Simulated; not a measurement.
# SiBI: what a guessed cell relaxes into

Where does this trial cell of SiBI go when cell and atoms are let free?

Method: DFT PBE, scalar-relativistic, plane waves, PAW.

2 further runs of the same task are left out: 1 that didn't finish, 1 set aside as unsound or not needed.

## (1) The system as given

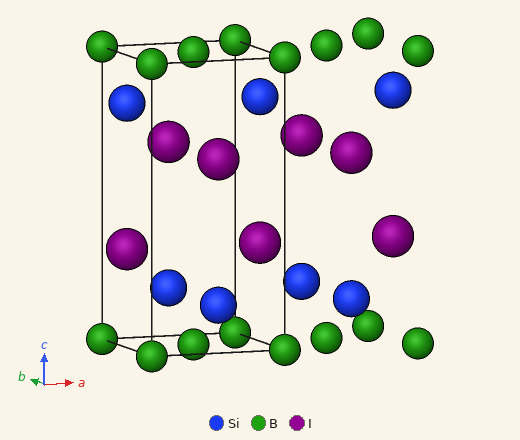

Start, viewed slightly off an axis; silicon blue, boron green, iodine purple. 2×1×1 cells are drawn. Atoms on the faces are drawn again on the opposite ones.

Coordinates:

```
CELL_PARAMETERS angstrom
3.89515 0.00000 0.00000
0.00000 3.89515 0.00000
0.00000 0.00000 8.08924
ATOMIC_POSITIONS crystal
Si 0.50000 0.00000 0.16392
Si 0.00000 0.50000 0.83608
B 0.00000 0.00000 0.00000
B 0.50000 0.50000 0.00000
I 0.50000 0.00000 0.66297
I 0.00000 0.50000 0.33703
```

Recipe of the guess: species swapped into a database cell of PbIF (P4/nmm, No. 129), with Si on the Pb sites and B on the F sites. The dimensions are guesses.

## (2) The guess as it stands, on a coarse mesh

input.yaml reads:

```yaml
crystal:
  lattice:
    - [3.89515272, 0.0, 0.0]
    - [0.0, 3.89515272, 0.0]
    - [0.0, 0.0, 8.08923969]
  atoms:
    - { symbol: Si, position: [0.5, 0.0, 0.16392] }
    - { symbol: Si, position: [0.0, 0.5, 0.83608] }
    - { symbol: B, position: [0.0, 0.0, 0.0] }
    - { symbol: B, position: [0.5, 0.5, 0.0] }
    - { symbol: I, position: [0.5, 0.0, 0.66297001] }
    - { symbol: I, position: [0.0, 0.5, 0.33702999] }
basis:
  ecutwfc: 420
kpoints:
  mp_grid: { grid: [4, 4, 2] }
hamiltonian:
  xc: pbe
scf:
  occupations: { method: gaussian, width: 0.1 }
  lower_state_search: "off"
output:
  forces: true
  stress: true
  eigenvalues: true
```

Command:

```bash
dft run input.yaml --threads 1 --pin off --max-ram 2048MiB --backend cpu --events-out ev --progress --plain --runs-dir out
```

What it wrote, shortened:

```text
Warning: RAYON_NUM_THREADS=1 ignored (pool sized by the plan → 1); use --threads N
[...]
Pseudopotentials: kind: paw
Pseudopotential: Si, paw, valence charge 4, recommended cutoff 420 eV (normal), Si.paw
Pseudopotential: B, paw, valence charge 3, recommended cutoff 420 eV (normal), B.paw
Pseudopotential: I, paw, valence charge 17, recommended cutoff 420 eV (normal), I.paw
Functional definition: PBE
[...]
Crystal: 6 atoms, lattice volume = 122.732 Å³
Basis set: ecut = 420 eV, 2419 PW (Γ), exchange–correlation on 54×54×120 points (8 copies of the dense FFT grid, shifted against one another)
Bands: 30, of which v1, the nominal top of the filled ones, is band 24 counted from 1 (23 counted from 0)
Symmetry: 16 space group operations
[...]
SCF converged after 8 iterations
Free energy (F): -16602.958722 eV
[...]
E sigma→0 (E₀):  -16602.940184 eV
Entropy (-TS):   -0.037078 eV (-6.180 meV/atom)
Fermi energy:    7.823869 eV
[...]
--- Forces (eV/Å), atoms counted from 1 ---
  atom   1  Si     0.00000000     0.00000000    -1.68936204
  atom   2  Si     0.00000000     0.00000000     1.68936204
  atom   3  B      0.00000000     0.00000000     0.00000000
  atom   4  B      0.00000000     0.00000000     0.00000000
  atom   5  I      0.00000000     0.00000000    -0.71007127
  atom   6  I      0.00000000     0.00000000     0.71007127
[...]
--- Stress (GPa, compression-positive) ---
       -9.792594       0.000000       0.000000
        0.000000      -9.792594       0.000000
        0.000000       0.000000       1.769382
  P = ⅓ Tr σ = -5.9386 GPa (-59.386 kbar)
--- Band table (eV; the first three rows and the last of 12) ---
[...]
```

It took 2.7 s on 1 thread of Arm Neoverse V2, shared host; peak memory 0.36 GiB.

The probe gives pressure -5.9 GPa, largest force 1.69 eV/Å, gap on this mesh none (metal). A guess like this is first relaxed loosely on the coarse mesh.

(Continued in part 2 of 4.)
